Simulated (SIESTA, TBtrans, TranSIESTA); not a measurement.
# CN in line between two Sb chains (relaxed at zero bias, lead layers held): electron transport, part 3 of 5

How does CN in line between two Sb chains (relaxed at zero bias, lead layers held) carry current as the voltage rises? The current runs along the third cell vector; the first and last atoms are layers of the leads.

SIESTA 5.4.2, TranSIESTA 5.4.2 and TBtrans 5.4.2; PBE, numerical atomic orbitals (DZP), PseudoDojo norm-conserving files converted to PSML; Green functions with half-infinite leads (the session's first sound run).

So far, transmission at the Fermi level: step 5 (transmission at zero bias) 1.60. Also open channels of the lead: step 5 3.00.

## 6. The open system under bias, case first run, bias 0.1 V

This step: PBE, numerical atomic orbitals (DZP), PseudoDojo norm-conserving files converted to PSML; open system by non-equilibrium Green functions (TranSIESTA 5.4.2).

The lower lead's level is set to +0.05 eV and the upper one's to -0.05 eV. The run starts from the density of the voltage before, since a large jump in bias often fails to converge.

File DEV.fdf:

```
SystemLabel DEV
NumberOfAtoms 12
NumberOfSpecies 3
%block ChemicalSpeciesLabel
  1 51 Sb
  2 6 C
  3 7 N
%endblock ChemicalSpeciesLabel
LatticeConstant 1.0 Ang
%block LatticeVectors
  9.000000 0.000000 0.000000
  0.000000 9.000000 0.000000
  0.000000 0.000000 29.845900
%endblock LatticeVectors
AtomicCoordinatesFormat Ang
%block AtomicCoordinatesAndAtomicSpecies
  4.500000 4.500000 1.375000 1
  4.500000 4.500000 4.125000 1
  4.500000 4.500000 6.875000 1
  4.500000 4.500000 9.496675 1
  4.500000 4.500000 12.264253 1
  4.500000 4.500000 14.324701 2
  4.500000 4.500000 15.529050 3
  4.500000 4.500000 17.646170 1
  4.500000 4.500000 20.341484 1
  4.500000 4.500000 22.970900 1
  4.500000 4.500000 25.720900 1
  4.500000 4.500000 28.470900 1
%endblock AtomicCoordinatesAndAtomicSpecies
XC.Functional GGA
XC.Authors PBE
PAO.BasisSize DZP
PAO.EnergyShift 0.01 Ry
PAO.SplitNorm 0.15
Mesh.Cutoff 300 Ry
ElectronicTemperature 300 K
Spin non-polarized
MaxSCFIterations 120
SCF.MustConverge true
SCF.DM.Tolerance 0.002
SCF.H.Tolerance 0.03 eV
TS.SCF.DM.Tolerance 0.0001
TS.SCF.H.Tolerance 3.675e-04 Ry
SCF.Mixer.Method Pulay
SCF.Mixer.Weight 0.1
SCF.Mixer.History 4
WriteMullikenPop 1
%block kgrid.MonkhorstPack
  1 0 0 0.0
  0 1 0 0.0
  0 0 6 0.0
%endblock kgrid.MonkhorstPack
%block TS.Elecs
  Left
  Right
%endblock TS.Elecs
%block TS.Elec.Left
  HS ELEC.TSHS
  DM-init bulk
  chemical-potential Left
  semi-inf-direction -A3
  electrode-position 1
  bulk true
  Eta 0.0001 eV
  Out-of-core true
  tbt.Out-of-core false
%endblock TS.Elec.Left
%block TS.Elec.Right
  HS ELEC.TSHS
  DM-init bulk
  chemical-potential Right
  semi-inf-direction +A3
  electrode-position end -1
  bulk true
  Eta 0.0001 eV
  Out-of-core true
  tbt.Out-of-core false
%endblock TS.Elec.Right
%block TS.ChemPots
  Left
  Right
%endblock TS.ChemPots
%block TS.ChemPot.Left
  mu V/2
  contour.eq
    begin
      C-Left
      T-Left
    end
%endblock TS.ChemPot.Left
%block TS.Contour.C-Left
  part circle
  from -50.0 eV + V/2 to -10 kT + V/2
  points 25
  method g-legendre
%endblock TS.Contour.C-Left
%block TS.Contour.T-Left
  part tail
  from prev to inf
  points 10
  method g-fermi
%endblock TS.Contour.T-Left
%block TS.ChemPot.Right
  mu -V/2
  contour.eq
    begin
      C-Right
      T-Right
    end
%endblock TS.ChemPot.Right
%block TS.Contour.C-Right
  part circle
  from -50.0 eV - V/2 to -10 kT - V/2
  points 25
  method g-legendre
%endblock TS.Contour.C-Right
%block TS.Contour.T-Right
  part tail
  from prev to inf
  points 10
  method g-fermi
%endblock TS.Contour.T-Right
TS.Elecs.Neglect.Principal true
TS.Contours.Eq.Pole 2.5 eV
%block TS.Contours.nEq
  neq
%endblock TS.Contours.nEq
%block TS.Contour.nEq.neq
  part line
  from -|V|/2 - 5 kT to |V|/2 + 5 kT
  delta 0.02 eV
  method mid-rule
%endblock TS.Contour.nEq.neq
SaveElectrostaticPotential true
DM.UseSaveDM true
SolutionMethod transiesta
TS.Voltage 0.1 eV
TS.SCF.dQ.Converge false
TS.Contours.nEq.Eta 0.005 eV
```

Started as:

```sh
> OMP_NUM_THREADS=1 mpirun -n 4 siesta DEV.fdf > main.scf0.1.out
```

The log of the run:

```text
[set-up: chosen lines alone; mixer, timer, moment and ruler lines and repeats of a warning are left out throughout]
                           *  WELCOME TO SIESTA  *
reinit: Reading from file DEV.fdf
reinit: System Label: DEV
Semicore shell(s) with 10 electrons included in the valence for Sb
# WARNING: This information might be incomplete!
siesta: System type = chain
initatomlists: Number of atoms, orbitals, and projectors:     12   206   196
redata: Spin configuration                          = none
redata: Mesh Cutoff                                 =   300.0000 Ry
redata: Max. number of SCF Iter                     =      120
Total number of electrons:   159.000000
siesta: k-grid: Number of k-points = 4
ts: Voltage                                         =    0.1000 Volts
ts: Electronic temperature                          =  300.000000 K
ts: Solution method                                 =    BTD
ts:           >> Electrodes <<
ts: >> Left
ts:   Semi-infinite direction for electrode         = negative wrt. E3
ts:   Chemical shift                                =    0.050000 eV
ts:   Electronic temperature                        =  300.000000 K
ts:   Bulk H, S in electrode region                 =    T
ts: >> Right
ts:   Semi-infinite direction for electrode         = positive wrt. E3
ts:   Chemical shift                                =   -0.050000 eV
ts:   Electronic temperature                        =  300.000000 K
ts:   Bulk H, S in electrode region                 =    T
ts:            >> Residual contour <<
ts:    Number of poles                              =   16
ts:    Number of poles                              =   16
ts:          >> Equilibrium contour <<
ts:         >> non-Equilibrium contour <<
 Left principal cell is perfect!
 Right principal cell is perfect!
Attempting to read DM, EDM from TSDE file... Succeeded...
                     *  WELCOME TO TRANSIESTA  *
InitMesh: MESH = 96 x 96 x 320 = 2949120
InitMesh: Mesh cutoff (required, used) =   300.000   314.456 Ry
[...]
transiesta: Charge distribution, target =    159.00000
Total charge                  [Q]  :    159.05967
Device                        [D]  :     67.92682
Left                          [E1] :    43.99616
Left                 / device [C1] :     1.08035
Right                         [E2] :    43.99616
Right                / device [C2] :     1.05635
Other                         [O]  :      1.00384
Excess charge                [dQ]  :  5.96747E-02
ts-q:         D        E1        C1        E2        C2         dQ
ts-q:    67.935    43.996     1.093    43.996     1.046  0.692E-01
[...]
iscf     Eharris(eV)        E_KS(eV)     FreeEng(eV)     dDmax    Ef(eV) dHmax(eV)
ts-scf:    1   -30688.073843   -30688.055447   -30688.055447  0.014410 -4.379738  0.359893
ts-q:    67.906    43.996     1.073    43.996     1.061  0.358E-01
ts-scf:    2   -30687.633392   -30687.864495   -30687.864495  0.018978 -4.379738  0.515428
ts-q:    67.934    43.996     1.083    43.996     1.055  0.689E-01
ts-scf:    3   -30688.258961   -30688.068529   -30688.068529  0.010152 -4.379738  0.070405
ts-q:    67.927    43.996     1.082    43.996     1.055  0.600E-01
ts-scf:    4   -30687.963642   -30688.016234   -30688.016234  0.000860 -4.379738  0.022575
ts-q:    67.926    43.996     1.081    43.996     1.056  0.597E-01
ts-scf:    5   -30688.009156   -30688.012714   -30688.012714  0.002025 -4.379738  0.003362
ts-q:    67.926    43.996     1.081    43.996     1.057  0.597E-01
ts-scf:    6   -30688.016145   -30688.014429   -30688.014429  0.000266 -4.379738  0.003233
ts-q:    67.926    43.996     1.081    43.996     1.057  0.598E-01
ts-scf:    7   -30688.017013   -30688.015720   -30688.015720  0.000093 -4.379738  0.002598
SCF Convergence by DM+H criterion
max |DM_out - DM_in|         :     0.0000929535
max |H_out - H_in|      (eV) :     0.0025982973
     Q(TS) - Q(dev)          :     0.0598003820
SCF cycle converged after 7 iterations
[...]
siesta: E_KS(eV) =           -25168.6202
[...]
Max    0.729004    constrained
[...]
Max    0.729004    constrained
[...]
transiesta: Charge distribution, target =    159.00000
Total charge                  [Q]  :    159.05980
Device                        [D]  :     67.92628
Left                          [E1] :    43.99616
Left                 / device [C1] :     1.08070
Right                         [E2] :    43.99616
Right                / device [C2] :     1.05666
Other                         [O]  :      1.00384
Excess charge                [dQ]  :  5.98004E-02
[...]
siesta: Final energy (eV):
siesta:  Band Struct. =   -3832.443662
siesta:       Kinetic =   14785.303346
siesta:       Hartree =   16751.626345
siesta:         Edftu =       0.000000
siesta:       Eso     =       0.000000
siesta:    Ext. field =       0.000000
siesta:         Exch. =   -5958.715409
siesta:         Corr. =    -358.440823
siesta:     Bulk bias =       0.000000
siesta:   Exch.-corr. =   -6317.156232
siesta:  Ion-electron =  -48206.269043
siesta:       Ion-ion =   -2182.124628
siesta:       Ekinion =       0.000000
siesta: D3 dispersion =       0.000000
siesta:         Total =  -25168.620212
ts:         E-dN  =       0.360654
ts:     Band Stru =   -1622.572907
ts:       Kinetic =    6098.822008
ts:      Ion-elec =  -45039.183214
ts:         Total =  -30688.015720
siesta:         Fermi =      -4.379738
siesta: Atomic forces (eV/Ang):
siesta:      1    0.000000   -0.000000   -0.083932
siesta:      2    0.000000    0.000000   -0.289244
siesta:      3   -0.000000    0.000000    0.406248
siesta:      4    0.000000   -0.000000   -0.729004
siesta:      5   -0.000000    0.000000   -0.142244
siesta:      6   -0.000000    0.000000    0.002595
siesta:      7    0.000000    0.000000    0.037586
siesta:      8    0.000000    0.000000    0.137441
siesta:      9    0.000000    0.000000    0.655696
siesta:     10    0.000000   -0.000000   -0.186732
siesta:     11    0.000000   -0.000000    0.222926
siesta:     12   -0.000000    0.000000   -0.038265
siesta: ----------------------------------------
siesta:    Tot   -0.000000    0.000000   -0.006928
[...]
WARNING: BASIS_ENTHALPY and BASIS_HARRIS_ENTHALPY files are deprecated. They will be removed in future releases.
[...]
Mulliken Atomic Populations:
Atom #   charge [q] valence [e]  Species
     1     0.000000   15.000000  Sb
     2     0.001950   14.998050  Sb
     3    -0.040382   15.040382  Sb
     4    -0.014333   15.014333  Sb
     5     0.048599   14.951401  Sb
     6    -0.385183    4.385183  C
     7     0.218885    4.781115  N
     8     0.182619   14.817381  Sb
     9    -0.045547   15.045547  Sb
    10    -0.027638   15.027638  Sb
    11     0.001229   14.998771  Sb
    12    -0.000000   15.000000  Sb
--------------------
 Total    -0.059800
[...]
dhscf: Vacuum level (max, mean) =    0.160022    0.030823 eV
[...]
Job completed
Job completed
```

Elapsed: 10 s, on 4 MPI ranks of Arm Neoverse V1, shared host; peak memory 1.1 GiB.

This step gave:

```yaml
excess_charge_of_the_open_region: 0.0598 e
```

The potential energy less that at 0 V, bias 0.1 V oscillates, so the rows of the table below give means over windows of 4.94 Å about each position, cut where the curve ends. Its maxima inside the range that stand out by 2 % of the span (Å: eV): 7.8: 0.0522, 10.3: 0.0182, 12.8: 0.0245, 18.4: -0.0185, 20.1: -0.00920, 24.8: -0.0426. Its minima: 5.1: 0.0423, 9.6: 0.0157, 11.3: 0.0118, 17.3: -0.0249, 19.1: -0.0210, 22.3: -0.0509.

Electrostatic, mean over the points within 1.5 Å of the atoms' projections. The potential energy less that at 0 V, bias 0.1 V by z; means over each step:

```
z (Å)  potential energy less that at 0 V, bias 0.1 V (eV)
 2.47                                              0.0456
 7.41                                              0.0403
12.35                                              0.0165
17.29                                             -0.0138
22.23                                             -0.0376
27.17                                             -0.0456
```

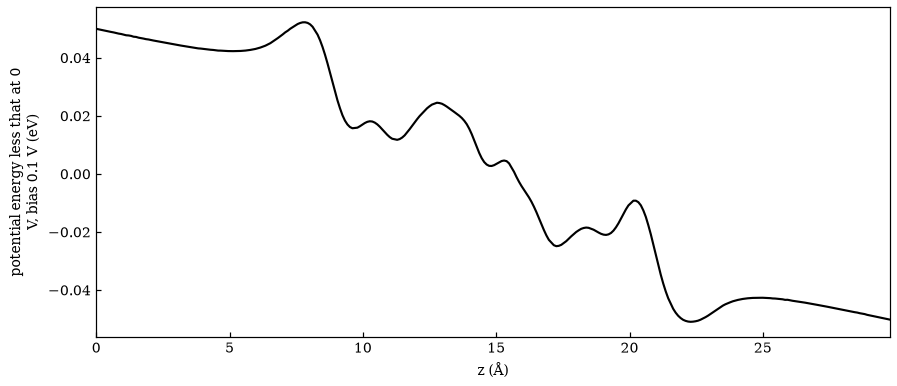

Potential energy less that at 0 V, bias 0.1 V, plotted against z.

The open region is not held to a fixed charge; it ends 0.060 electron over neutrality, which can shift levels. Over a third of the bias falls in the electrode layers or within 2 Å of them; a longer scattering region was not tried.

## 7. Transmission and current under bias, case first run, bias 0.1 V

This step: PBE, numerical atomic orbitals (DZP), PseudoDojo norm-conserving files converted to PSML; open system by non-equilibrium Green functions (TBtrans 5.4.2).

The transmission is formed anew from the Hamiltonian under bias, and the current is its integral weighted by the difference of the leads' Fermi functions.

File TBT.fdf:

```
TS.Voltage 0.1 eV
%block TBT.k
  1 0 0 0.0
  0 1 0 0.0
  0 0 1 0.0
%endblock TBT.k
%block TBT.Contour.line
  from -2.0125 eV to 2.0125 eV
  delta 0.025 eV
  method mid-rule
%endblock TBT.Contour.line
TBT.T.Bulk true
TBT.DOS.Gf true
TBT.T.Eig 3
TBT.Elecs.Eta 0.0001 eV
TBT.DOS.A true
TBT.Current.Orb true
%include DEV.fdf
```

Started as:

```sh
> OMP_NUM_THREADS=1 mpirun -n 4 tbtrans TBT.fdf > main.tbt0.1.out
```

The log of the run:

```text
[set-up: chosen lines alone; mixer, timer, moment and ruler lines and repeats of a warning are left out throughout]
                           *  WELCOME TO TBtrans  *
reinit: Reading from file TBT.fdf
reinit: System Label: DEV
tbt: Number of transport k-points = 1
tbt: Electronic temperature (reference)             =  300.0000 K
tbt: Voltage                                        =    0.1000 Volts
tbt:           >> Electrodes <<
tbt: >> Left
tbt:   Chemical shift                               =    0.050000 eV
tbt:   Electronic temperature                       =  300.000000 K
tbt:   Electrode self-energy imaginary Eta          =  0.1000E-03 eV
tbt: >> Right
tbt:   Chemical shift                               =   -0.050000 eV
tbt:   Electronic temperature                       =  300.000000 K
tbt:   Electrode self-energy imaginary Eta          =  0.1000E-03 eV
ts:              >> TBtrans contour <<
 Left principal cell is perfect!
 Right principal cell is perfect!
Region (6): [A]-device
  [ 4 -- 9 ]
  [ 1 -- 3 ]
  [ 4 -- 5 ]
  [ 10 -- 12 ]
  [ 8 -- 9 ]
Region (3): [TRI] device region
tbt: [memory] sum of electrode and sparse: 877.656 kB
tbt: Estimated file size of DEV.TBT.nc: 4.684 MB
[...]
Currents (ensure entire Fermi function window):
Left -> Right, V [V] / I [A]: 0.100000     V / 0.623113E-05 A
Left -> Right, V [V] / P [W]: 0.100000     V / -.318745E-06 W
```

The job ended after 1.7 s (4 MPI ranks; peak memory 0.18 GiB).

Numbers from this step:

* transmission at the Fermi level: 1.612
* current: 1.25e-5 A, both spins

One spin; bias 0.1 V. Table of transmission by energy, zero at the mean Fermi level:

```
energy (eV)  transmission
     -2.000         0.113
     -1.800         0.114
     -1.600         0.113
     -1.400         0.467
     -1.200         0.527
     -1.000         0.710
     -0.800          1.01
     -0.600          1.35
     -0.400          1.60
     -0.200          1.68
      0.000          1.61
      0.200          1.45
      0.400          1.25
      0.600          1.08
      0.800         0.944
      1.000         0.864
      1.200         0.833
      1.400         0.854
      1.600         0.934
      1.800          1.09
      1.900          1.17
      2.000        0.0595
```

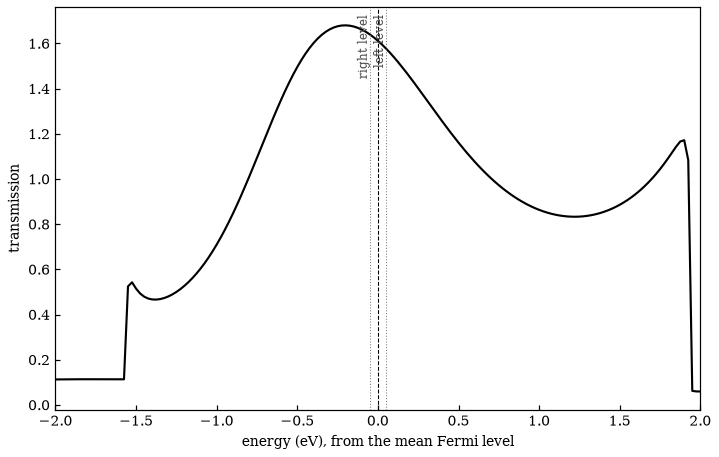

Transmission, plotted against energy.

The current is 12.5 μA for both spins, so I/V is 1.61 G0. TBtrans prints one spin, half of that. By hand: Landauer's sum over the window from -0.05 to 0.05 eV: T at five even points is 1.64, 1.63, 1.61, 1.60, 1.58, Simpson's rule gives a mean of 1.61, and I ≈ 77.48 µS × 1.61 × 0.1 V = 12.5 μA, with sharp Fermi edges.

## 8. The open system under bias, case first run, bias 0.2 V

This step: PBE, numerical atomic orbitals (DZP), PseudoDojo norm-conserving files converted to PSML; open system by non-equilibrium Green functions (TranSIESTA 5.4.2).

The bias moves on to 0.2 V from the last converged density.

DEV.fdf, as its differences from that of step 6:

```diff
@@ -136,3 +136,3 @@
 SolutionMethod transiesta
-TS.Voltage 0.1 eV
+TS.Voltage 0.2 eV
 TS.SCF.dQ.Converge false
```

Started as:

```sh
> OMP_NUM_THREADS=1 mpirun -n 4 siesta DEV.fdf > main.scf0.2.out
```

The log of the run:

```text
[...]
initatomlists: Number of atoms, orbitals, and projectors:     12   206   196
siesta: k-grid: Number of k-points = 4
ts: Voltage                                         =    0.2000 Volts
Attempting to read DM, EDM from TSDE file... Succeeded...
InitMesh: MESH = 96 x 96 x 320 = 2949120
[...]
iscf     Eharris(eV)        E_KS(eV)     FreeEng(eV)     dDmax    Ef(eV) dHmax(eV)
[...]
ts-scf:    4   -30687.944664   -30688.002862   -30688.002862  0.000891 -4.379738  0.022447
ts-q:    67.926    43.996     1.081    43.996     1.057  0.599E-01
[...]
ts-q:    67.926    43.996     1.081    43.996     1.057  0.600E-01
ts-scf:    7   -30687.999979   -30687.998857   -30687.998857  0.000073 -4.379738  0.002371
[...]
SCF Convergence by DM+H criterion
max |DM_out - DM_in|         :     0.0000725319
max |H_out - H_in|      (eV) :     0.0023705248
     Q(TS) - Q(dev)          :     0.0600212507
SCF cycle converged after 7 iterations
Total charge                  [Q]  :    159.06002
Excess charge                [dQ]  :  6.00213E-02
siesta:         Total =  -25168.603349
siesta:         Fermi =      -4.379738
dhscf: Vacuum level (max, mean) =    0.199166    0.031386 eV
Job completed
```

Elapsed: 10 s, on 4 MPI ranks; peak memory 1.1 GiB.

The potential energy less that at 0 V, bias 0.2 V oscillates, so the rows of the table below give means over windows of 4.94 Å about each position, cut where the curve ends. Its maxima inside the range that stand out by 2 % of the span (Å: eV): 7.8: 0.104, 12.8: 0.0482, 18.4: -0.0358, 20.1: -0.0202, 24.8: -0.0855. Its minima: 5.1: 0.0850, 11.3: 0.0245, 17.3: -0.0490, 19.1: -0.0413, 22.3: -0.101.

Electrostatic, mean over the points within 1.5 Å of the atoms' projections. Table of potential energy less that at 0 V, bias 0.2 V by z; means over each step:

```
z (Å)  potential energy less that at 0 V, bias 0.2 V (eV)
 2.47                                              0.0914
 7.41                                              0.0810
12.35                                              0.0326
17.29                                             -0.0276
22.23                                             -0.0755
27.17                                             -0.0913
```

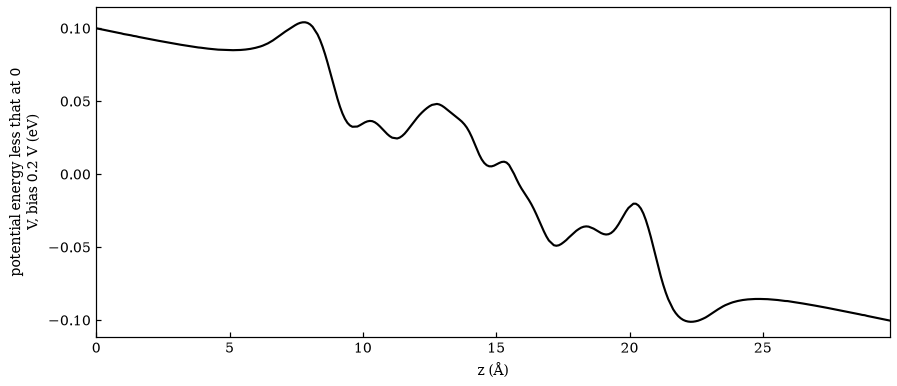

Potential energy less that at 0 V, bias 0.2 V, plotted against z.

The open region is not held to a fixed charge; it ends 0.06 electron over neutrality, which can shift levels. Over a third of the bias falls in the electrode layers or within 2 Å of them; a longer scattering region was not tried.

## 9. Transmission and current under bias, case first run, bias 0.2 V

This step: PBE, numerical atomic orbitals (DZP), PseudoDojo norm-conserving files converted to PSML; open system by non-equilibrium Green functions (TBtrans 5.4.2).

TBT.fdf, as its differences from that of step 7:

```diff
@@ -1,2 +1,2 @@
-TS.Voltage 0.1 eV
+TS.Voltage 0.2 eV
 %block TBT.k
```

Started as:

```sh
> OMP_NUM_THREADS=1 mpirun -n 4 tbtrans TBT.fdf > main.tbt0.2.out
```

The log of the run:

```text
[set-up: chosen lines alone; mixer, timer, moment and ruler lines and repeats of a warning are left out throughout]
                           *  WELCOME TO TBtrans  *
reinit: Reading from file TBT.fdf
reinit: System Label: DEV
tbt: Number of transport k-points = 1
tbt: Electronic temperature (reference)             =  300.0000 K
tbt: Voltage                                        =    0.2000 Volts
tbt:           >> Electrodes <<
tbt: >> Left
tbt:   Chemical shift                               =    0.100000 eV
tbt:   Electronic temperature                       =  300.000000 K
[...]
tbt:   Chemical shift                               =   -0.100000 eV
tbt:   Electronic temperature                       =  300.000000 K
tbt:   Electrode self-energy imaginary Eta          =  0.1000E-03 eV
ts:              >> TBtrans contour <<
 Left principal cell is perfect!
 Right principal cell is perfect!
Region (6): [A]-device
  [ 4 -- 9 ]
  [ 1 -- 3 ]
  [ 4 -- 5 ]
  [ 10 -- 12 ]
  [ 8 -- 9 ]
Region (3): [TRI] device region
tbt: [memory] sum of electrode and sparse: 877.656 kB
tbt: Estimated file size of DEV.TBT.nc: 4.684 MB
[...]
Currents (ensure entire Fermi function window):
Left -> Right, V [V] / I [A]: 0.200000     V / 0.124982E-04 A
Left -> Right, V [V] / P [W]: 0.200000     V / -.127534E-05 W
```

It took 1.6 s on 4 MPI ranks; peak memory 0.19 GiB.

One spin; bias 0.2 V. The transmission by energy, zero at the mean Fermi level:

```
energy (eV)  transmission
     -2.000         0.113
     -1.800         0.113
     -1.600         0.113
     -1.500         0.654
     -1.400         0.501
     -1.200         0.536
     -1.000         0.711
     -0.800          1.00
     -0.600          1.34
     -0.400          1.59
     -0.200          1.68
      0.000          1.62
      0.200          1.46
      0.400          1.26
      0.600          1.07
      0.800         0.940
      1.000         0.859
      1.200         0.831
      1.400         0.858
      1.600         0.956
      1.800          1.18
      1.850          1.25
      2.000        0.0595
```

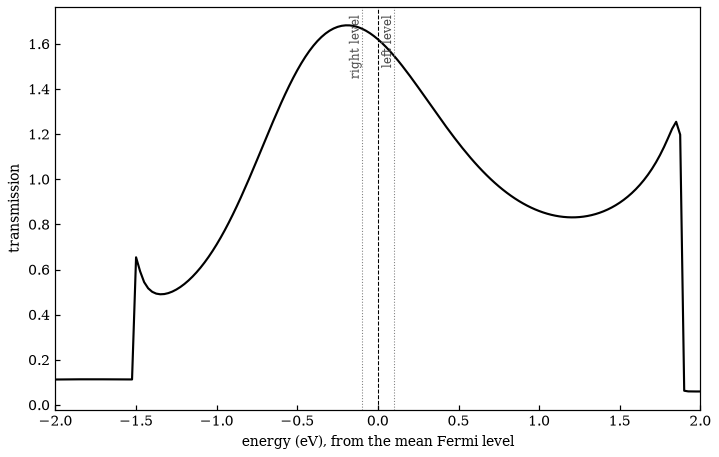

Transmission, plotted against energy.

The current is 25.0 μA for both spins, so I/V is 1.61 G0. TBtrans prints one spin, half of that.

[end of part 3 of 5]

[Logs are printed without paths, hosts, clocks, repeated set-up lines and the standing remarks that a program may print on its own settings, such as how far it seeks lower states.]

[Hosts, paths, dates, database ids (printed as entryN), source tags and the programs' standing remarks are cut or masked in the printed files.]

[The hand estimate by Mott's formula is printed only where it lies within 25 % of the full integral.]
